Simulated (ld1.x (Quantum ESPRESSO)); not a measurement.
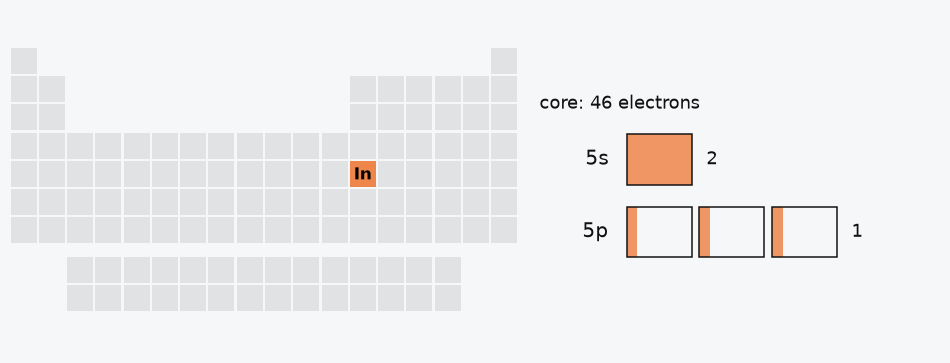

Left, the place of indium in the periodic table; right, the valence shells of the reference configuration: a box for each of the 2l + 1 orbitals, shaded by the share of the shell that is filled, with the electron count at the right.

# Pseudopotential generation for In (part 1 of 2)

Indium (In, Z = 49), core [Kr] 4d10, reference valence 5s2 5p1, valence charge 3. Computed at this level: PAW potential, LDA (PZ), fully relativistic, made with ld1.x (Quantum ESPRESSO) 7.5.

### Input file
```
 &input
   title='In', zed=49., rel=2, dft='PZ', iswitch=3,
   config='[Kr] 4d10 5s2 5p1', rel_dist='average',
   nld=3, rlderiv=3.60, eminld=-3.0, emaxld=5.0, deld=0.02
 /
 &inputp
   pseudotype=3, lpaw=.true., tm=.true., lloc=-1, rcloc=1.54,
   nlcc=.true., new_core_ps=.true.,
   which_augfun='PSQ', rmatch_augfun_nc=.true.,
   file_pseudopw='In.UPF', file_wfcaegen='ae.wfc', file_wfcncgen='nc.wfc', file_beta='beta', file_chi='chi', file_wfcusgen='us.wfc'
 /
4
5S  1  0   2.00   0.00  1.85  2.00  0.0
5S  1  0   0.00   0.65  1.85  2.00  0.0
5P  2  1   1.00   0.00  2.75  3.30  0.0
5P  2  1   0.00   2.80  2.75  3.30  0.0
 &test
   configts(1)='5s2 5p1'
 /
```

### Input of the test run
```
 &input
   title='In', zed=49., rel=2, dft='PZ', iswitch=2,
   config='[Kr] 4d10 5s2 5p1', rel_dist='average'
 /
 &test
   file_pseudo='In.UPF', nconf=8,
   configts(1)='5s2 5p1',
   configts(2)='5s2 5p0',
   configts(3)='5s1 5p0',
   configts(4)='5s2 5p0.5',
   configts(5)='5s1 5p2',
   configts(6)='5s1 5p1',
   configts(7)='5s2 5p1.3',
   configts(8)='5s0 5p3'
 /
```

Run as:
```bash
ld1.x < In.in > In.out
```

### The program's output
```
     Program LD1 v.7.5
     --------------------------- All-electron run ----------------------------

     In
     dirac relativistic calculation

     atomic number is 49.00
     dft =PZ   lsd =0 sic =0 latt =0  beta=0.20 tr2=1.0E-14
     Exchange-correlation= PZ
                           (   1   1   0   0   0   0   0)
     mesh =1241 r(mesh) = 100.30140 a.u. xmin = -7.00 dx = 0.01250
     1 Ry =  13.60569312 eV, c = 137.03599908

     n l j   nl                  e(Ry)          e(Ha)          e(eV)
     Spin orbit split results
     1 0 0.5 1S 1( 2.00)     -2036.1757     -1018.0879    -27703.5818
     2 0 0.5 2S 1( 2.00)      -304.8568      -152.4284     -4147.7878
     2 1 0.5 2P 1( 2.00)      -284.4565      -142.2282     -3870.2275
     2 1 1.5 2P 1( 4.00)      -268.9799      -134.4900     -3659.6585
     3 0 0.5 3S 1( 2.00)       -57.8132       -28.9066      -786.5888
     3 1 0.5 3P 1( 2.00)       -49.5694       -24.7847      -674.4256
     3 1 1.5 3P 1( 4.00)       -46.7742       -23.3871      -636.3948
     4 0 0.5 4S 1( 2.00)        -8.7740        -4.3870      -119.3768
     4 1 0.5 4P 1( 2.00)        -6.0747        -3.0374       -82.6506
     4 1 1.5 4P 1( 4.00)        -5.5800        -2.7900       -75.9194
     3 2 1.5 3D 1( 4.00)       -32.1367       -16.0684      -437.2422
     3 2 2.5 3D 1( 6.00)       -31.5634       -15.7817      -429.4415
     4 2 1.5 4D 1( 4.00)        -1.4128        -0.7064       -19.2222
     4 2 2.5 4D 1( 6.00)        -1.3491        -0.6746       -18.3560
     5 0 0.5 5S 1( 2.00)        -0.6234        -0.3117        -8.4822
     5 1 0.5 5P 1( 0.33)        -0.2148        -0.1074        -2.9231
     5 1 1.5 5P 1( 0.67)        -0.1915        -0.0957        -2.6054
     Averaged results
     1 0     1S 1( 2.00)     -2036.1757     -1018.0879    -27703.5818
     2 0     2S 1( 2.00)      -304.8568      -152.4284     -4147.7878
     2 1     2P 1( 6.00)      -274.1388      -137.0694     -3729.8481
     3 0     3S 1( 2.00)       -57.8132       -28.9066      -786.5888
     3 1     3P 1( 6.00)       -47.7059       -23.8529      -649.0717
     4 0     4S 1( 2.00)        -8.7740        -4.3870      -119.3768
     4 1     4P 1( 6.00)        -5.7449        -2.8724       -78.1631
     3 2     3D 1(10.00)       -31.7927       -15.8964      -432.5618
     4 2     4D 1(10.00)        -1.3746        -0.6873       -18.7025
     5 0     5S 1( 2.00)        -0.6234        -0.3117        -8.4822
     5 1     5P 1( 1.00)        -0.1993        -0.0996        -2.7113

     final scf error:  2.0E-15 reached in  28 iterations

     Etot =  -11756.043234 Ry,   -5878.021617 Ha, -159949.116583 eV

     Ekin =   12349.911683 Ry,    6174.955842 Ha,  168029.108456 eV
     Encl =  -28539.662723 Ry,  -14269.831362 Ha, -388301.892847 eV
     Eh   =    4743.019275 Ry,    2371.509638 Ha,   64532.064738 eV
     Exc  =    -309.311469 Ry,    -154.655735 Ha,   -4208.396930 eV

     normalization and overlap integrals

     s(1S/1S) =  1.000000  <r> =   0.0297  <r2> =    0.0012  r(max) =   0.0192
     s(2S/2S) =  1.000000  <r> =   0.1282  <r2> =    0.0194  r(max) =   0.1090
     s(2P/2P) =  1.000000  <r> =   0.1085  <r2> =    0.0145  r(max) =   0.0838
     s(2P/2P) =  1.000000  <r> =   0.1138  <r2> =    0.0158  r(max) =   0.0881
     s(3S/3S) =  1.000000  <r> =   0.3489  <r2> =    0.1394  r(max) =   0.3153
     s(3P/3P) =  1.000000  <r> =   0.3398  <r2> =    0.1343  r(max) =   0.3037
     s(3P/3P) =  1.000000  <r> =   0.3510  <r2> =    0.1430  r(max) =   0.3114
     s(4S/4S) =  1.000000  <r> =   0.8476  <r2> =    0.8144  r(max) =   0.7658
     s(4P/4P) =  1.000000  <r> =   0.9006  <r2> =    0.9292  r(max) =   0.7951
     s(4P/4P) =  1.000000  <r> =   0.9317  <r2> =    0.9947  r(max) =   0.8255
     s(3D/3D) =  1.000000  <r> =   0.3225  <r2> =    0.1237  r(max) =   0.2549
     s(3D/3D) =  1.000000  <r> =   0.3261  <r2> =    0.1263  r(max) =   0.2581
     s(4D/4D) =  1.000000  <r> =   1.1752  <r2> =    1.6620  r(max) =   0.9237
     s(4D/4D) =  1.000000  <r> =   1.1926  <r2> =    1.7136  r(max) =   0.9354
     s(5S/5S) =  1.000000  <r> =   2.5943  <r2> =    7.7363  r(max) =   2.1344
     s(5P/5P) =  1.000000  <r> =   3.5520  <r2> =   14.9214  r(max) =   2.7406
     s(5P/5P) =  1.000000  <r> =   3.7333  <r2> =   16.4919  r(max) =   2.8811

     ------------------------ End of All-electron run ------------------------

     --------------------- Generating PAW atomic setup --------------------

      Generating local potential from pseudized AE potential:
      Matching radius rcloc =   1.5400

      Local pseudo, rcloc= 1.542 Estimated cut-off energy=    10.55 Ry

      Computing core charge for nlcc:

       r > 1.96 : true rho core
      Core charge pseudized with two Bessel functions
      Integrated core pseudo-charge :  10.75

     Fully relativistic calculation: |psi|^2

     Wfc 5S LC norm =  0.99994063 SC norm =  0.00005861 missing  0.00000076
     Speed at rcutus      0.764 a.u.,  v/c =  0.005575,  (v/c)^2 =  0.00003108

     Wfc 5P LC norm =  0.99996962 SC norm =  0.00003026 missing  0.00000012
     Speed at rcutus      0.332 a.u.,  v/c =  0.002424,  (v/c)^2 =  0.00000587

     Wfc 5P LC norm =  0.99997270 SC norm =  0.00002507 missing  0.00000223
     Speed at rcutus      0.340 a.u.,  v/c =  0.002483,  (v/c)^2 =  0.00000617
      Wfc-us  5S rcutus= 1.980  Estimated cut-off energy=    10.97 Ry
      Wfc-us  5S rcutus= 1.980  Estimated cut-off energy=    12.72 Ry
      Wfc-us  5P rcutus= 3.265  Estimated cut-off energy=     7.21 Ry
      Wfc-us  5P rcutus= 3.265  Estimated cut-off energy=     7.16 Ry
      Wfc-us  5P rcutus= 3.265  Estimated cut-off energy=     6.91 Ry
      Wfc-us  5P rcutus= 3.265  Estimated cut-off energy=     6.67 Ry

     Required augmentation: PSQ   radius:    3.300000

     Q pseudized with Bessel functions
     Expected ecutrho=      72.7526 due to l1=  0   l2=  1

     Estimated PAW energy = -311.248889 Ryd

     The PAW screened D coefficients
     0.85881     0.94672     0.00000     0.00000     0.00000     0.00000
     0.94672     1.04493     0.00000     0.00000     0.00000     0.00000
     0.00000     0.00000     0.48297     0.00000     0.57491     0.00000
     0.00000     0.00000     0.00000     0.43621     0.00000     0.58105
     0.00000     0.00000     0.57491     0.00000     0.84704     0.00000
     0.00000     0.00000     0.00000     0.58105     0.00000     0.92670

     The PAW descreened D coefficients (US)
     1.13913     1.08930     0.00000     0.00000     0.00000     0.00000
     1.08930     1.04823     0.00000     0.00000     0.00000     0.00000
     0.00000     0.00000     0.18999     0.00000    -0.00807     0.00000
     0.00000     0.00000     0.00000     0.18397     0.00000    -0.05096
     0.00000     0.00000    -0.00807     0.00000     0.30784     0.00000
     0.00000     0.00000     0.00000    -0.05096     0.00000     0.12901

     ------------------- End of pseudopotential generation -------------------

     --------------------------- All-electron run ----------------------------

     In
     dirac relativistic calculation

     atomic number is 49.00
     dft = SLA  PZ   NOGX NOGC   lsd =0 sic =0 latt =0  beta=0.20 tr2=1.0E-14
     Exchange-correlation=  SLA  PZ   NOGX NOGC
                           (   1   1   0   0   0   0   0)
     mesh =1241 r(mesh) = 100.30140 a.u. xmin = -7.00 dx = 0.01250
     1 Ry =  13.60569312 eV, c = 137.03599908

     n l j   nl                  e(Ry)          e(Ha)          e(eV)
     Spin orbit split results
     1 0 0.5 1S 1( 2.00)     -2036.1757     -1018.0879    -27703.5818
     2 0 0.5 2S 1( 2.00)      -304.8568      -152.4284     -4147.7878
     2 1 0.5 2P 1( 2.00)      -284.4565      -142.2282     -3870.2275
     2 1 1.5 2P 1( 4.00)      -268.9799      -134.4900     -3659.6585
     3 0 0.5 3S 1( 2.00)       -57.8132       -28.9066      -786.5888
     3 1 0.5 3P 1( 2.00)       -49.5694       -24.7847      -674.4256
     3 1 1.5 3P 1( 4.00)       -46.7742       -23.3871      -636.3948
     4 0 0.5 4S 1( 2.00)        -8.7740        -4.3870      -119.3768
     4 1 0.5 4P 1( 2.00)        -6.0747        -3.0374       -82.6506
     4 1 1.5 4P 1( 4.00)        -5.5800        -2.7900       -75.9194
     3 2 1.5 3D 1( 4.00)       -32.1367       -16.0684      -437.2422
     3 2 2.5 3D 1( 6.00)       -31.5634       -15.7817      -429.4415
     4 2 1.5 4D 1( 4.00)        -1.4128        -0.7064       -19.2222
     4 2 2.5 4D 1( 6.00)        -1.3491        -0.6746       -18.3560
     5 0 0.5 5S 1( 2.00)        -0.6234        -0.3117        -8.4822
     5 1 0.5 5P 1( 0.33)        -0.2148        -0.1074        -2.9231
     5 1 1.5 5P 1( 0.67)        -0.1915        -0.0957        -2.6054
     Averaged results
     1 0     1S 1( 2.00)     -2036.1757     -1018.0879    -27703.5818
     2 0     2S 1( 2.00)      -304.8568      -152.4284     -4147.7878
     2 1     2P 1( 6.00)      -274.1388      -137.0694     -3729.8481
     3 0     3S 1( 2.00)       -57.8132       -28.9066      -786.5888
     3 1     3P 1( 6.00)       -47.7059       -23.8529      -649.0717
     4 0     4S 1( 2.00)        -8.7740        -4.3870      -119.3768
     4 1     4P 1( 6.00)        -5.7449        -2.8724       -78.1631
     3 2     3D 1(10.00)       -31.7927       -15.8964      -432.5618
     4 2     4D 1(10.00)        -1.3746        -0.6873       -18.7025
     5 0     5S 1( 2.00)        -0.6234        -0.3117        -8.4822
     5 1     5P 1( 1.00)        -0.1993        -0.0996        -2.7113

     final scf error:  2.0E-15 reached in  28 iterations

     Etot =  -11756.043234 Ry,   -5878.021617 Ha, -159949.116583 eV

     Ekin =   12349.911683 Ry,    6174.955842 Ha,  168029.108456 eV
     Encl =  -28539.662723 Ry,  -14269.831362 Ha, -388301.892847 eV
     Eh   =    4743.019275 Ry,    2371.509638 Ha,   64532.064738 eV
     Exc  =    -309.311469 Ry,    -154.655735 Ha,   -4208.396930 eV

     normalization and overlap integrals

     s(1S/1S) =  1.000000  <r> =   0.0297  <r2> =    0.0012  r(max) =   0.0192
     s(2S/2S) =  1.000000  <r> =   0.1282  <r2> =    0.0194  r(max) =   0.1090
     s(2P/2P) =  1.000000  <r> =   0.1085  <r2> =    0.0145  r(max) =   0.0838
     s(2P/2P) =  1.000000  <r> =   0.1138  <r2> =    0.0158  r(max) =   0.0881
     s(3S/3S) =  1.000000  <r> =   0.3489  <r2> =    0.1394  r(max) =   0.3153
     s(3P/3P) =  1.000000  <r> =   0.3398  <r2> =    0.1343  r(max) =   0.3037
     s(3P/3P) =  1.000000  <r> =   0.3510  <r2> =    0.1430  r(max) =   0.3114
     s(4S/4S) =  1.000000  <r> =   0.8476  <r2> =    0.8144  r(max) =   0.7658
     s(4P/4P) =  1.000000  <r> =   0.9006  <r2> =    0.9292  r(max) =   0.7951
     s(4P/4P) =  1.000000  <r> =   0.9317  <r2> =    0.9947  r(max) =   0.8255
     s(3D/3D) =  1.000000  <r> =   0.3225  <r2> =    0.1237  r(max) =   0.2549
     s(3D/3D) =  1.000000  <r> =   0.3261  <r2> =    0.1263  r(max) =   0.2581
     s(4D/4D) =  1.000000  <r> =   1.1752  <r2> =    1.6620  r(max) =   0.9237
     s(4D/4D) =  1.000000  <r> =   1.1926  <r2> =    1.7136  r(max) =   0.9354
     s(5S/5S) =  1.000000  <r> =   2.5943  <r2> =    7.7363  r(max) =   2.1344
     s(5P/5P) =  1.000000  <r> =   3.5520  <r2> =   14.9214  r(max) =   2.7406
     s(5P/5P) =  1.000000  <r> =   3.7333  <r2> =   16.4919  r(max) =   2.8811

     ------------------------ End of All-electron run ------------------------

     Computing logarithmic derivative in   3.58568
     Computing logarithmic derivative in   3.58568
     Computing the partial wave expansion
     R is outside the sphere for l=    0 j= 0.50
     R is outside the sphere for l=    0 j= 0.50
     R is outside the sphere for l=    1 j= 0.50
     R is outside the sphere for l=    1 j= 0.50
     R is outside the sphere for l=    1 j= 1.50
     R is outside the sphere for l=    1 j= 1.50

     ---------------------- Testing the pseudopotential ----------------------

     In
     dirac relativistic calculation

     atomic number is 49.00   valence charge is  3.00
     dft = SLA  PZ   NOGX NOGC   lsd =0 sic =0 latt =0  beta=0.20 tr2=1.0E-14
     mesh =1241 r(mesh) = 100.30140 xmin = -7.00 dx = 0.01250

     n l  j  nl             e AE (Ry)       e PS (Ry)    De AE-PS (Ry)
     1 0 0.5 5S   1( 2.00)       -0.62343       -0.62343        0.00000
     2 1 0.5 5P   1( 0.33)       -0.21484       -0.21484       -0.00000
     2 1 1.5 5P   1( 0.67)       -0.19150       -0.19150        0.00000

     eps = 1.9E-16  iter =  3

     Etot =  -11756.043234 Ry,   -5878.021617 Ha, -159949.116583 eV
     Etotps =  -311.248894 Ry,    -155.624447 Ha,   -4234.756934 eV

     Ekin =      11.437387 Ry,       5.718693 Ha,     155.613574 eV
     Encl =     -16.155968 Ry,      -8.077984 Ha,    -219.813141 eV
     Ehrt =       2.781157 Ry,       1.390579 Ha,      37.839574 eV
     Ecxc =    -309.311470 Ry,    -154.655735 Ha,   -4208.396941 eV
     (Ecc =     -13.629995 Ry,      -6.814998 Ha,    -185.445534 eV)

     ---------------------- End of pseudopotential test ----------------------
```

### Output of the test run (extracts)
```
     ---------------------- Testing the pseudopotential ----------------------

     In
     dirac relativistic calculation

     atomic number is 49.00   valence charge is  3.00
     dft =SLA  PZ   NOGX NOGC   lsd =0 sic =0 latt =0  beta=0.20 tr2=1.0E-14
     mesh =1241 r(mesh) = 100.30140 xmin = -7.00 dx = 0.01250

     n l  j  nl             e AE (Ry)       e PS (Ry)    De AE-PS (Ry)
     1 0 0.5 5S   1( 2.00)       -0.62343       -0.62343        0.00000
     2 1 0.5 5P   1( 0.33)       -0.21484       -0.21484       -0.00000
     2 1 1.5 5P   1( 0.67)       -0.19150       -0.19150        0.00000

     eps = 1.9E-16  iter =  3

     Etot =  -11756.043234 Ry,   -5878.021617 Ha, -159949.116583 eV
     Etotps =  -311.248894 Ry,    -155.624447 Ha,   -4234.756934 eV

     Ekin =      11.437387 Ry,       5.718693 Ha,     155.613574 eV
     Encl =     -16.155968 Ry,      -8.077984 Ha,    -219.813141 eV
     Ehrt =       2.781157 Ry,       1.390579 Ha,      37.839574 eV
     Ecxc =    -309.311470 Ry,    -154.655735 Ha,   -4208.396941 eV
     (Ecc =     -13.629995 Ry,      -6.814998 Ha,    -185.445534 eV)

     ---------------------- End of pseudopotential test ----------------------

     ---------------------- Testing the pseudopotential ----------------------

     In
     dirac relativistic calculation

     atomic number is 49.00   valence charge is  3.00
     dft =SLA  PZ   NOGX NOGC   lsd =0 sic =0 latt =0  beta=0.20 tr2=1.0E-14
     mesh =1241 r(mesh) = 100.30140 xmin = -7.00 dx = 0.01250

     n l  j  nl             e AE (Ry)       e PS (Ry)    De AE-PS (Ry)
     1 0 0.5 5S   1( 2.00)       -1.12494       -1.13060        0.00566  !
     2 1 0.5 5P   1( 0.00)       -0.66236       -0.66604        0.00368
     2 1 1.5 5P   1( 0.00)       -0.62907       -0.63246        0.00339

     eps = 5.9E-16  iter =  5

     Etot =  -11755.631223 Ry,   -5877.815611 Ha, -159943.510882 eV
     Etotps =  -310.835701 Ry,    -155.417851 Ha,   -4229.135164 eV
     dEtot_ae =       0.412011 Ry
     dEtot_ps =       0.413192 Ry,   Delta E=      -0.001181 Ry

     Ekin =      10.443600 Ry,       5.221800 Ha,     142.092419 eV
     Encl =     -13.848922 Ry,      -6.924461 Ha,    -188.424187 eV
     Ehrt =       1.466740 Ry,       0.733370 Ha,      19.956015 eV
     Ecxc =    -308.897119 Ry,    -154.448560 Ha,   -4202.759411 eV
     (Ecc =     -13.629995 Ry,      -6.814998 Ha,    -185.445534 eV)

     ---------------------- End of pseudopotential test ----------------------

     ---------------------- Testing the pseudopotential ----------------------

     In
     dirac relativistic calculation

     atomic number is 49.00   valence charge is  3.00
     dft =SLA  PZ   NOGX NOGC   lsd =0 sic =0 latt =0  beta=0.20 tr2=1.0E-14
     mesh =1241 r(mesh) = 100.30140 xmin = -7.00 dx = 0.01250

     n l  j  nl             e AE (Ry)       e PS (Ry)    De AE-PS (Ry)
     1 0 0.5 5S   1( 1.00)       -1.77302       -1.80280        0.02978  !
     2 1 0.5 5P   1( 0.00)       -1.24593       -1.26834        0.02241  !
     2 1 1.5 5P   1( 0.00)       -1.20067       -1.22185        0.02118  !

     eps = 3.3E-15  iter =  5

     Etot =  -11754.186165 Ry,   -5877.093082 Ha, -159923.849870 eV
     Etotps =  -309.374302 Ry,    -154.687151 Ha,   -4209.251817 eV
     dEtot_ae =       1.857069 Ry
     dEtot_ps =       1.874592 Ry,   Delta E=      -0.017522 Ry

     Ekin =       6.227874 Ry,       3.113937 Ha,      84.734547 eV
     Encl =      -7.879764 Ry,      -3.939882 Ha,    -107.209648 eV
     Ehrt =       0.390830 Ry,       0.195415 Ha,       5.317513 eV
     Ecxc =    -308.113243 Ry,    -154.056621 Ha,   -4192.094228 eV
     (Ecc =     -13.629995 Ry,      -6.814998 Ha,    -185.445534 eV)

     ---------------------- End of pseudopotential test ----------------------

     ---------------------- Testing the pseudopotential ----------------------

     In
     dirac relativistic calculation

     atomic number is 49.00   valence charge is  3.00
     dft =SLA  PZ   NOGX NOGC   lsd =0 sic =0 latt =0  beta=0.20 tr2=1.0E-14
     mesh =1241 r(mesh) = 100.30140 xmin = -7.00 dx = 0.01250

     n l  j  nl             e AE (Ry)       e PS (Ry)    De AE-PS (Ry)
     1 0 0.5 5S   1( 2.00)       -0.86157       -0.86334        0.00176
     2 1 0.5 5P   1( 0.17)       -0.42696       -0.42793        0.00097
     2 1 1.5 5P   1( 0.33)       -0.39880       -0.39966        0.00086

     eps = 6.3E-15  iter =  5

     Etot =  -11755.892527 Ry,   -5877.946263 Ha, -159947.066105 eV
     Etotps =  -311.098012 Ry,    -155.549006 Ha,   -4232.704079 eV
     dEtot_ae =       0.150707 Ry
     dEtot_ps =       0.150882 Ry,   Delta E=      -0.000175 Ry

     Ekin =      11.086542 Ry,       5.543271 Ha,     150.840088 eV
     Encl =     -15.163231 Ry,      -7.581616 Ha,    -206.306274 eV
     Ehrt =       2.102338 Ry,       1.051169 Ha,      28.603772 eV
     Ecxc =    -309.123661 Ry,    -154.561830 Ha,   -4205.841665 eV
     (Ecc =     -13.629995 Ry,      -6.814998 Ha,    -185.445534 eV)

     ---------------------- End of pseudopotential test ----------------------

     ---------------------- Testing the pseudopotential ----------------------

     In
     dirac relativistic calculation

     atomic number is 49.00   valence charge is  3.00
     dft =SLA  PZ   NOGX NOGC   lsd =0 sic =0 latt =0  beta=0.20 tr2=1.0E-14
     mesh =1241 r(mesh) = 100.30140 xmin = -7.00 dx = 0.01250

     n l  j  nl             e AE (Ry)       e PS (Ry)    De AE-PS (Ry)
     1 0 0.5 5S   1( 1.00)       -0.69649       -0.70056        0.00407
     2 1 0.5 5P   1( 0.67)       -0.26780       -0.26931        0.00151
     2 1 1.5 5P   1( 1.33)       -0.24132       -0.24252        0.00120

     eps = 8.9E-16  iter =  7

     Etot =  -11755.607759 Ry,   -5877.803879 Ha, -159943.191641 eV
     Etotps =  -310.812010 Ry,    -155.406005 Ha,   -4228.812830 eV
     dEtot_ae =       0.435475 Ry
     dEtot_ps =       0.436884 Ry,   Delta E=      -0.001408 Ry

     Ekin =       9.921241 Ry,       4.960621 Ha,     134.985361 eV
     Encl =     -14.216141 Ry,      -7.108071 Ha,    -193.420452 eV
     Ehrt =       2.588186 Ry,       1.294093 Ha,      35.214064 eV
     Ecxc =    -309.105296 Ry,    -154.552648 Ha,   -4205.591804 eV
     (Ecc =     -13.629995 Ry,      -6.814998 Ha,    -185.445534 eV)

     ---------------------- End of pseudopotential test ----------------------
```

(Continued in part 2.) Outcome of the run: generated, with a spurious state above the valence levels.

Time and hardware: the calculation behind this took 1.9 s (wall time) on one thread (processor not recorded).
